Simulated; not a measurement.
# Sr on Mg(0001): the work function

The potential energy of an electron, averaged over planes parallel to the surface, for a clean slab of Mg(0001) and one with Sr on its upper face (RPBE). Zero is each slab's Fermi level.

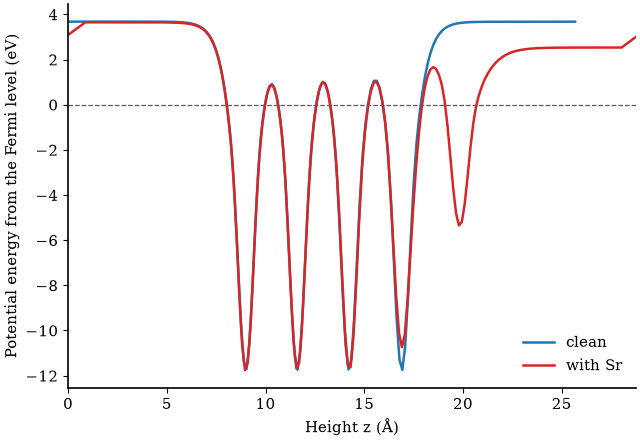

There is one Sr atom to 35.7 Å² of surface. Sr lowers the work function of the covered face from 3.67 to 2.53 eV; the bare lower face of the same slab stays at 3.65 eV. A drop means that the layer carries a dipole with its positive end outwards, of 0.23 e Å for each adsorbate. The slopes at the cell's edges are the counter-step of the dipole correction.

Values given without a source come from calculations.

Wall times of the underlying runs (RPBE, cutoff 420 eV), all on 4 threads of Arm Neoverse V2, shared host:

| run | formula | atoms | k-mesh | wall time |
| --- | --- | --- | --- | --- |
| relaxation of atoms | Mg | 4 | 11×11×1 | 4.2 s |
| relaxation of atoms and DOS | SrMg16 | 17 | 6×6×1 | 100 s |
